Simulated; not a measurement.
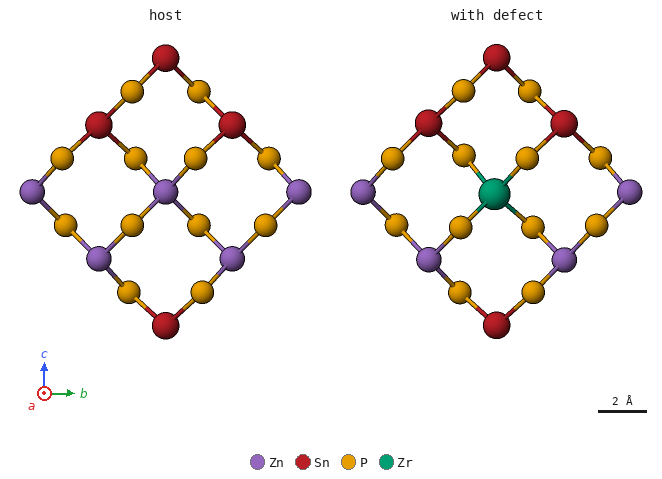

Left: perfect ZnSnP2. Right: the same region with one point defect, after relaxing the atoms in a supercell of 64 sites. Style: ball-and-stick. Shown: the atoms within 6.0 Å of one point, in a slice 3.4 Å thick across the line of sight, along the a axis.

All numbers below come from DFT, PBEsol, PAW, plane waves. Settings: plane-wave cutoff 420 eV; k-point mesh 1 × 1 × 1; mesh shifted by (0.25, 0.25, 0.25); no spin polarisation. Fermi-Dirac smearing of 0.01 eV. A uniform background neutralises the charged cell. The axes drawn are those of the host's conventional cell.

Which defect is it?

Answer. A zinc atom is replaced by zirconium.

The charge state of the cell is +2.

What does the relaxation do around it?

Answer. In the host the Zn atom has 4 P at 2.36 Å; the Zr atom ends with 4 P at 2.51 to 2.52 Å. Of the host's atoms, a phosphorus atom moves furthest from its site, by 0.21 Å. The Zr atom itself moves 0.15 Å from where it was put.

Limits of the set-up: the cell is charged, on a uniform background, and energies carry no finite-size correction.

Timing: the PBEsol relaxation behind this (64 atoms in its input) took 5.4 s of wall time on one NVIDIA GB200 GPU, with 8 threads of Arm Neoverse V2. Command: `dft run in.yaml --threads 8 --pin off --max-ram 118750MiB --runs-dir r --events-out ev --progress --plain --backend cuda --devices 0, --max-vram 170GiB`. The machine was shared, and the program was a development build.
